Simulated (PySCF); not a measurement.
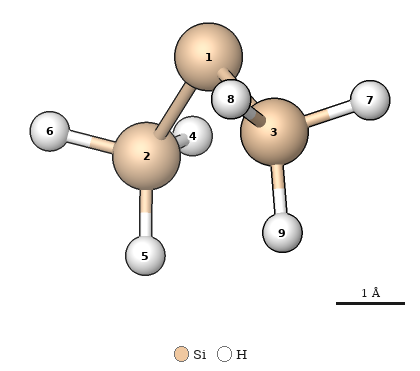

Fig. 1: The input geometry (ball-and-stick view, seen at a tilt; atoms are numbered from 1 in the order of the input).

Geometry relaxation, with input and output: Si3H6

System: Si3H6, SMILES [SiH3][Si][SiH3].
Method: PBE0-D3(BJ)/def2-SVP geometry optimisation, gas phase (PySCF 2.14.0).

### The input
```
{"job": {"xc": "PBE0", "basis": "def2-SVP", "d3": "d3bj", "grid": 2, "kind": "geom", "shake": 0.01}, "charge": 0, "multiplicity": 1}
Si     0.151798    -0.098105    -1.282655
Si    -1.905907     0.036796    -0.202620
Si     1.880107    -0.037832     0.184063
H     -2.610790    -1.175823    -0.563548
H     -2.136273     0.178886     1.236533
H     -2.648915     1.169010    -0.797369
H      2.694808    -1.258818    -0.054505
H      2.773621     1.098835    -0.210289
H      1.845801     0.063903     1.681842
```

The first line tells a small driver script what to run in PySCF; the rest is the geometry in Å.

Run on 1 CPU thread, shared host.

Launch command:
```bash
OMP_NUM_THREADS=1 python <driver script> task.json out
```

### Output
```
step   0  E = -871.35153005  max force = 0.025820
step   1  E = -871.35854889  max force = 0.011410
step   2  E = -871.36017873  max force = 0.005524
step   3  E = -871.36112132  max force = 0.002106
step   4  E = -871.36124212  max force = 0.002001
step   5  E = -871.36128914  max force = 0.000572
step   6  E = -871.36131254  max force = 0.000627
step   7  E = -871.36151572  max force = 0.006089
step   8  E = -871.36188018  max force = 0.002129
step   9  E = -871.36244024  max force = 0.004202
step  10  E = -871.36286242  max force = 0.009209
step  11  E = -871.36330288  max force = 0.006301
step  12  E = -871.36378255  max force = 0.002251
step  13  E = -871.36394234  max force = 0.001965
step  14  E = -871.36401927  max force = 0.000560
step  15  E = -871.36408083  max force = 0.000420
step  16  E = -871.36410735  max force = 0.000334
step  17  E = -871.36411731  max force = 0.000215
optimisation converged
```

### Trajectory as extended XYZ (Å, eV, eV/Å), 11 of the 18 frames kept, from step=0 to step=17
```
9
Properties=species:S:1:pos:R:3:forces:R:3 step=0 energy=-23710.68284
Si    0.1518   -0.0981   -1.2827   -0.4236  -0.0360  -1.1765
Si   -1.9059    0.0368   -0.2026    0.1061   0.5407   0.4087
Si    1.8801   -0.0378    0.1841    0.9923   0.2067   1.3277
H    -2.6108   -1.1758   -0.5635   -0.4313  -0.8987  -0.4358
H    -2.1363    0.1789    1.2365    0.1858   0.0686   0.7317
H    -2.6489    1.1690   -0.7974   -0.0996   0.3000  -0.3631
H     2.6948   -1.2588   -0.0545    0.0583  -0.2965  -0.2517
H     2.7736    1.0988   -0.2103   -0.0623   0.1040  -0.2531
H     1.8458    0.0639    1.6818   -0.3258   0.0112   0.0119
9
Properties=species:S:1:pos:R:3:forces:R:3 step=2 energy=-23710.91819
Si    0.1596   -0.1018   -1.4481   -0.0744  -0.0060  -0.2840
Si   -1.8442    0.0391   -0.1938   -0.1108   0.0259   0.1237
Si    1.8426   -0.0359    0.1960    0.2618  -0.0017   0.2397
H    -2.5934   -1.2154   -0.5413   -0.0150   0.0035  -0.0068
H    -1.8579    0.1841    1.2978    0.0761  -0.0037  -0.0124
H    -2.6113    1.1923   -0.7744   -0.0071  -0.0217  -0.0075
H     2.6587   -1.2792   -0.0262   -0.0130   0.0166  -0.0048
H     2.7198    1.1243   -0.1853   -0.0175  -0.0124  -0.0105
H     1.5704    0.0694    1.6666   -0.1000  -0.0005  -0.0374
9
Properties=species:S:1:pos:R:3:forces:R:3 step=3 energy=-23710.94383
Si    0.1642   -0.1016   -1.5456    0.0233   0.0025   0.0269
Si   -1.7999    0.0395   -0.1963   -0.0159  -0.0446  -0.0416
Si    1.8116   -0.0378    0.1870   -0.0323  -0.0229  -0.1083
H    -2.5739   -1.2185   -0.4955    0.0320   0.0708   0.0454
H    -1.6792    0.1876    1.2910   -0.0039  -0.0026  -0.0389
H    -2.6028    1.1892   -0.7350   -0.0079  -0.0201   0.0395
H     2.6384   -1.2797    0.0100    0.0050   0.0253   0.0372
H     2.6914    1.1333   -0.1451    0.0099  -0.0075   0.0359
H     1.3946    0.0648    1.6210   -0.0101  -0.0010   0.0040
9
Properties=species:S:1:pos:R:3:forces:R:3 step=5 energy=-23710.94840
Si    0.1692   -0.0956   -1.5926    0.0123   0.0035   0.0246
Si   -1.7733    0.0438   -0.2057    0.0083   0.0175  -0.0162
Si    1.7879   -0.0427    0.1698   -0.0287  -0.0144  -0.0294
H    -2.5438   -1.2220   -0.4496    0.0038  -0.0119   0.0010
H    -1.5971    0.2085    1.2721   -0.0024   0.0048   0.0041
H    -2.6162    1.1767   -0.7136   -0.0058  -0.0031   0.0041
H     2.6344   -1.2741    0.0290    0.0058   0.0012   0.0045
H     2.6743    1.1378   -0.1038    0.0000   0.0039   0.0033
H     1.3088    0.0444    1.5859    0.0068  -0.0014   0.0040
9
Properties=species:S:1:pos:R:3:forces:R:3 step=7 energy=-23710.95457
Si    0.1793   -0.0332   -1.6207   -0.0892   0.0117  -0.1754
Si   -1.7529    0.0953   -0.2269   -0.0193   0.1230   0.1225
Si    1.7585   -0.0822    0.1473    0.1544  -0.0643   0.3131
H    -2.3721   -1.2684   -0.3057    0.0097  -0.0852  -0.0527
H    -1.5618    0.4083    1.2250    0.0309   0.0175   0.0128
H    -2.7477    1.0721   -0.7748   -0.0069  -0.0185  -0.0584
H     2.6862   -1.2476   -0.0330   -0.0107  -0.0017  -0.0640
H     2.5976    1.1580    0.0201   -0.0425   0.0265  -0.0763
H     1.2571   -0.1256    1.5601   -0.0264  -0.0090  -0.0215
9
Properties=species:S:1:pos:R:3:forces:R:3 step=8 energy=-23710.96449
Si    0.1747   -0.0243   -1.6207   -0.0157   0.0063  -0.0451
Si   -1.7547    0.1087   -0.2227   -0.0153   0.0757   0.0533
Si    1.7611   -0.0933    0.1593    0.0503  -0.0705   0.1095
H    -2.3400   -1.2757   -0.2874    0.0336  -0.0156  -0.0203
H    -1.5638    0.4526    1.2235    0.0050   0.0102  -0.0130
H    -2.7667    1.0507   -0.8015   -0.0080  -0.0286  -0.0117
H     2.7006   -1.2426   -0.0598   -0.0048   0.0155  -0.0202
H     2.5721    1.1657    0.0302   -0.0332   0.0169  -0.0367
H     1.2610   -0.1650    1.5707   -0.0120  -0.0099  -0.0160
9
Properties=species:S:1:pos:R:3:forces:R:3 step=10 energy=-23710.99121
Si    0.1708    0.0303   -1.6488    0.1275  -0.0429   0.2416
Si   -1.7229    0.2266   -0.2208    0.1300  -0.1102  -0.1633
Si    1.7281   -0.2018    0.1830   -0.3164   0.0472  -0.4735
H    -1.9866   -1.2548   -0.0544   -0.0032   0.0923   0.0464
H    -1.5426    0.8419    1.1333   -0.0450  -0.0106  -0.0143
H    -2.9090    0.8159   -0.9188   -0.0176   0.0267   0.1087
H     2.8197   -1.1478   -0.2080    0.0403   0.0142   0.1222
H     2.2866    1.1950    0.1828    0.0450  -0.0015   0.0948
H     1.2003   -0.5286    1.5432    0.0394  -0.0151   0.0375
9
Properties=species:S:1:pos:R:3:forces:R:3 step=12 energy=-23711.01625
Si    0.1856   -0.0334   -1.7417   -0.0209  -0.0030  -0.1157
Si   -1.6226    0.2565   -0.2470   -0.0602  -0.0586   0.0555
Si    1.6246   -0.2471    0.1245    0.1046   0.0565   0.0948
H    -1.8204   -1.2049    0.0744   -0.0490   0.0039   0.0060
H    -1.3590    0.9721    1.0425    0.0288  -0.0011   0.0045
H    -2.8965    0.7742   -0.8335    0.0048   0.0242  -0.0214
H     2.8627   -1.0441   -0.1385    0.0068  -0.0075  -0.0052
H     2.0341    1.1958    0.2815    0.0060  -0.0077  -0.0005
H     1.0357   -0.6924    1.4292   -0.0208  -0.0067  -0.0180
9
Properties=species:S:1:pos:R:3:forces:R:3 step=14 energy=-23711.02269
Si    0.1832   -0.0627   -1.7292   -0.0044  -0.0041  -0.0263
Si   -1.6449    0.2319   -0.2441   -0.0133  -0.0041   0.0185
Si    1.6535   -0.2291    0.1317    0.0278   0.0041   0.0288
H    -1.9385   -1.2207    0.0356   -0.0071   0.0015   0.0055
H    -1.3694    0.9015    1.0678    0.0121   0.0011   0.0012
H    -2.8718    0.8396   -0.8465    0.0047   0.0037  -0.0110
H     2.8765   -1.0510   -0.1293    0.0018   0.0053  -0.0049
H     2.0859    1.2092    0.2563   -0.0114   0.0018  -0.0035
H     1.0698   -0.6419    1.4491   -0.0101  -0.0092  -0.0083
9
Properties=species:S:1:pos:R:3:forces:R:3 step=15 energy=-23711.02437
Si    0.1837   -0.0983   -1.7425    0.0083  -0.0051  -0.0040
Si   -1.6315    0.2347   -0.2466   -0.0027  -0.0216   0.0123
Si    1.6461   -0.2404    0.1293   -0.0017   0.0215  -0.0008
H    -1.9356   -1.2075    0.0717   -0.0143   0.0087   0.0052
H    -1.3307    0.9341    1.0445    0.0052  -0.0018   0.0007
H    -2.8579    0.8419   -0.8502    0.0026   0.0057  -0.0080
H     2.9085   -1.0020   -0.1237    0.0032   0.0001  -0.0032
H     2.0055    1.2153    0.2810    0.0033  -0.0028   0.0026
H     1.0561   -0.7009    1.4280   -0.0039  -0.0046  -0.0049
9
Properties=species:S:1:pos:R:3:forces:R:3 step=17 energy=-23711.02536
Si    0.1845   -0.1439   -1.7436    0.0024  -0.0020   0.0091
Si   -1.6295    0.2240   -0.2470    0.0052  -0.0014  -0.0028
Si    1.6510   -0.2393    0.1293   -0.0077   0.0023  -0.0111
H    -1.9890   -1.2000    0.0895   -0.0014   0.0021   0.0013
H    -1.3077    0.9300    1.0356   -0.0022  -0.0010   0.0007
H    -2.8300    0.8690   -0.8643    0.0001  -0.0005  -0.0008
H     2.9391   -0.9580   -0.1203    0.0005   0.0005  -0.0005
H     1.9610    1.2259    0.2941    0.0021  -0.0008   0.0032
H     1.0649   -0.7310    1.4183    0.0011   0.0007   0.0009
```

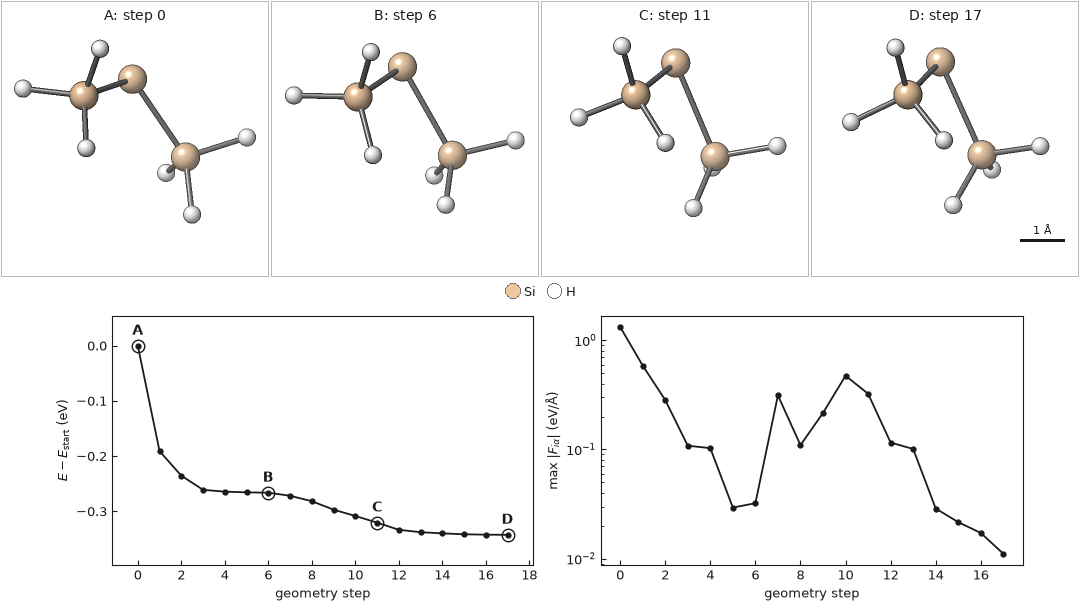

Fig. 2: Frames of the relaxation (ball-and-stick view, seen at a tilt) above the curves, on which the letters mark them (steps are counted from 0).

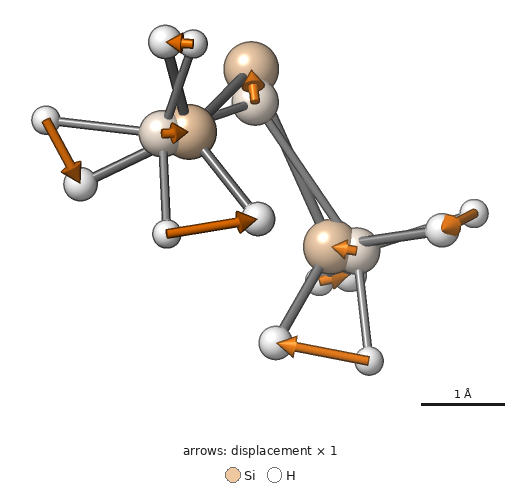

Fig. 3: Start (faint) and end (solid) with the displacements as orange arrows, at true length (ball-and-stick view, seen at a tilt). The two geometries are laid on each other by the best rigid fit. The energy falls by 0.343 eV in 17 geometry steps. The largest force component goes from 1.3 to 0.011 eV/Å. The largest moves after the best rigid fit, 1.15 Å, are those of H5 and H9. Largest moves by element: H 1.15 Å, Si 0.46 Å. Distances before and after: Si1–Si3 2.268 → 2.381 Å, Si2–H4 1.448 → 1.507 Å, Si1–Si2 2.328 → 2.380 Å, Si2–H5 1.464 → 1.499 Å. Among the angles that change: Si2–Si1–Si3 111.8° → 88.9°, Si1–Si3–H9 129.0° → 116.7°, Si1–Si2–H5 126.9° → 116.6°. (Atoms are counted from 1 in the order of the input.)

### Key numbers

```tsv
quantity	value
outcome	converged
total energy	−871.364117 hartree
dipole moment	0.05 D
point group	C2
wall time	54 s
peak memory	0.43 GiB
```

Hardware used: one thread of Arm Neoverse V1. The machine was shared with other jobs.
